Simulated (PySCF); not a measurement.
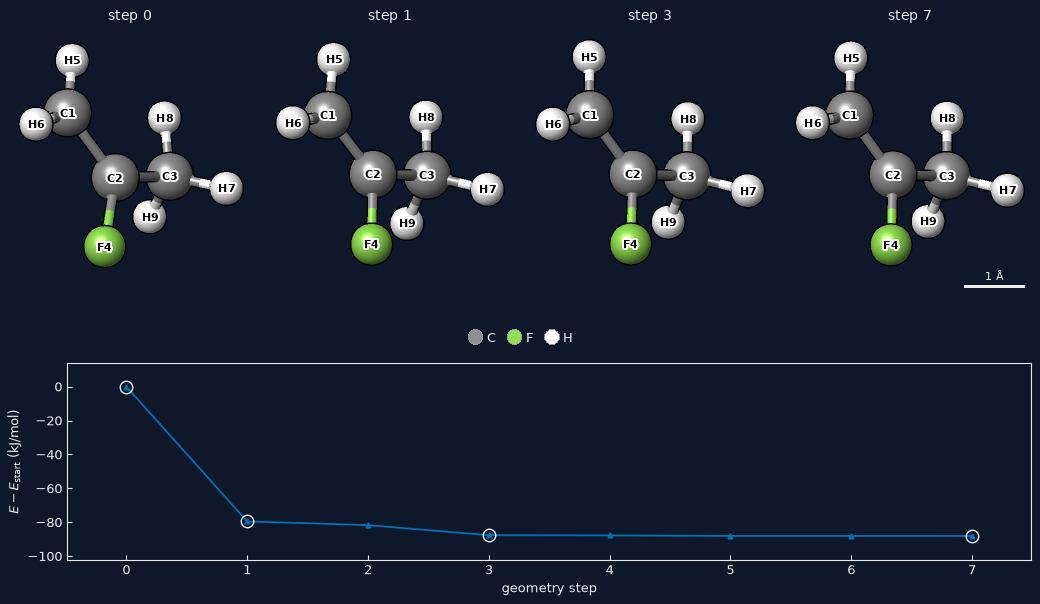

Frames of a relaxation of C3H5F, marked on the history of the run. A ball-and-stick model, seen from a free direction.

The start comes from MMFF94s. Its atoms were then displaced at random by about 0.03 Å.

Computed with PBE0-D3(BJ)/def2-SVP geometry optimisation, gas phase (PySCF 2.14.0, density-fitted response routines). 

Describe the path.

Over 7 geometry steps the energy falls by 88.1 kJ/mol. The largest move after the best rigid fit is that of F4, 0.16 Å. By element the largest moves are F 0.16 Å, H 0.08 Å, C 0.08 Å. Among the contacts that change: C3–H9 1.002 → 1.102 Å, C1–C2 1.429 → 1.330 Å, C1–H5 1.026 → 1.090 Å, C3–H7 1.041 → 1.102 Å. Bond angles that change, for instance: C3–C2–F4 121.2° → 112.1°, H5–C1–H6 127.7° → 119.2°, C2–C1–H6 114.2° → 120.6°. From step 0 to 1: F4 moves most (0.20 Å), energy −79.5 kJ/mol. From step 1 to 3: H5 moves most (0.11 Å), energy −8.14 kJ/mol. From step 3 to 7: H5 moves most (0.04 Å), energy −0.44 kJ/mol.

```json
{"step": "0", "E − E(0), kJ/mol": "0.00"}
{"step": "1", "E − E(0), kJ/mol": "-79.48"}
{"step": "2", "E − E(0), kJ/mol": "-81.69"}
{"step": "3", "E − E(0), kJ/mol": "-87.62"}
{"step": "4", "E − E(0), kJ/mol": "-87.75"}
{"step": "5", "E − E(0), kJ/mol": "-88.06"}
{"step": "6", "E − E(0), kJ/mol": "-88.07"}
{"step": "7", "E − E(0), kJ/mol": "-88.07"}
```

Timing: the PBE0-D3(BJ)/def2-SVP geometry optimisation behind this (9 atoms in its input) took 13 s of wall time on one thread of Arm Neoverse V1, with a peak memory of 0.33 GiB. The host was shared with other jobs, which can slow a run.
